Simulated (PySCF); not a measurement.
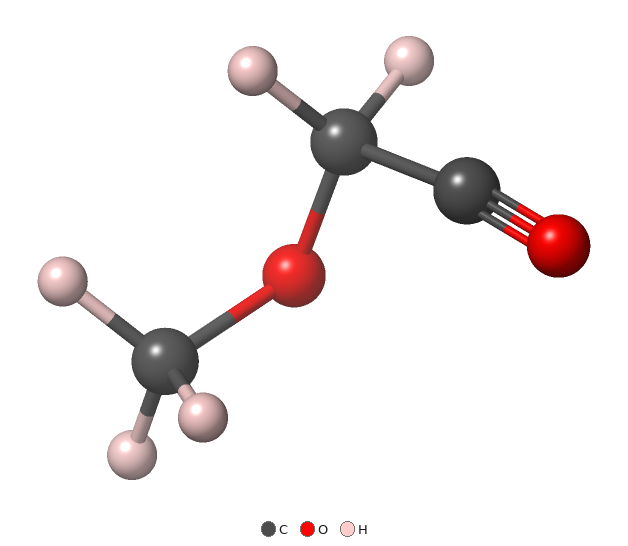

Simulated data, not a measurement (program: PySCF).

A ball-and-stick model of a molecule. Multiple sticks mark multiple bonds (one Kekulé form).

The species has charge +1 and is a spin singlet.

Description:

Formula C3H5O2(+). SMILES: `COCC#[O+]`. It has no ring. Among its groups: ether. The point group is C1. Coordination, clear cases only: 2 C tetrahedral; 1 O bent.

Timing: the PBE0-D3(BJ)/def2-SVP geometry optimisation behind this (10 atoms in its input) took 69 s of wall time on one thread of Arm Neoverse V2, with a peak memory of 0.39 GiB. The host was shared with other jobs, which can slow a run.
